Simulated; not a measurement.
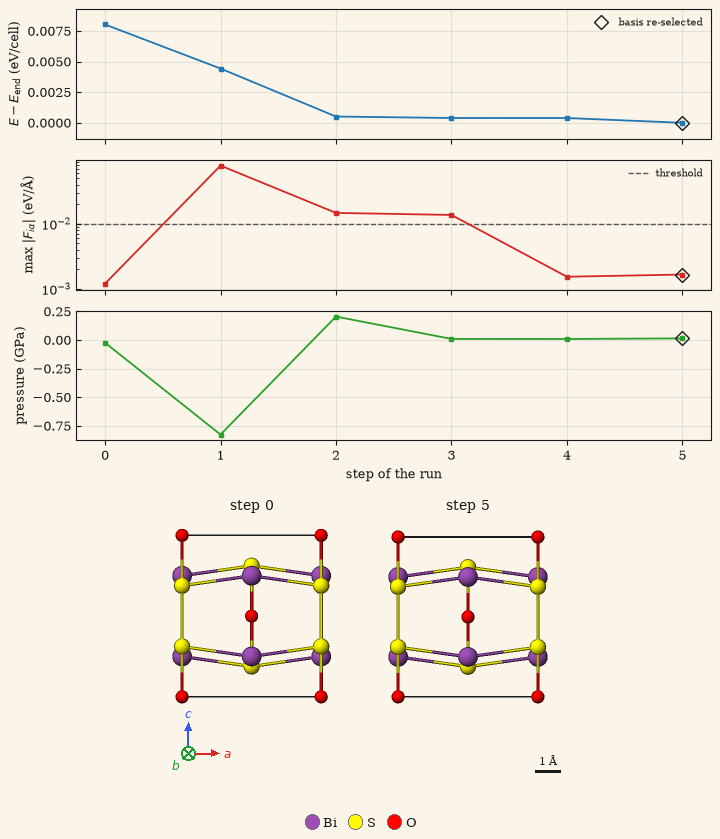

First and last geometry of a relaxation of a crystal of Bi$_{2}$S$_{2}$O (built on the ThCr2Si2 type), with the history of the run. A ball-and-stick model of the conventional cell (2 times the calculation's cell), seen along the b axis. Lengths and directions refer to the drawn axes.

Case: ThCr2Si2 type (I4/mmm, No. 139).

All numbers below come from an electronic-structure code, DFT PBEsol, scalar-relativistic, plane waves, PAW. (plane-wave cutoff 420 eV; k-point mesh 10 × 10 × 10; occupations gaussian; smearing width 0.1 eV; no spin polarisation; cell and atoms relaxed; force threshold 0.01 eV/Å; at most 80 steps)

**Read the history and describe the run.**

It converged. No atom moves by more than 0.005 Å relative to the cell. The drawn cell changes at constant volume: a = b 5.602 → 5.631 Å (+0.5 %), c 6.505 → 6.438 Å (−1.0 %). Near-neighbour distances that change, for instance: O–S 2.027 → 2.003 Å, S–S 2.451 → 2.432 Å, Bi–S 2.830 → 2.843 Å. The space group stays I4/mmm (No. 139). After 4 accepted moves (5 points after the start) the energy has fallen by 8.0 meV per cell of the calculation. Largest force component: 0.0012 eV/Å at the start, 0.0017 eV/Å at the end. The pressure goes from −0.02 to 0.01 GPa. At 1 point the geometry stayed and the basis and grid were re-selected for the new cell (energy shift of 0.4 meV per cell of the calculation at most each time).

Time and hardware: the PBEsol cell relaxation behind this (5 atoms in its input) took 1.7 min of wall time on one thread of Arm Neoverse V1, with a peak memory of 0.53 GiB. The command was `dft run input.yaml --threads 1 --pin off --max-ram 2560MiB --backend cpu --events-out ev --progress --plain --runs-dir out`. The host was shared, and the program was a development build.
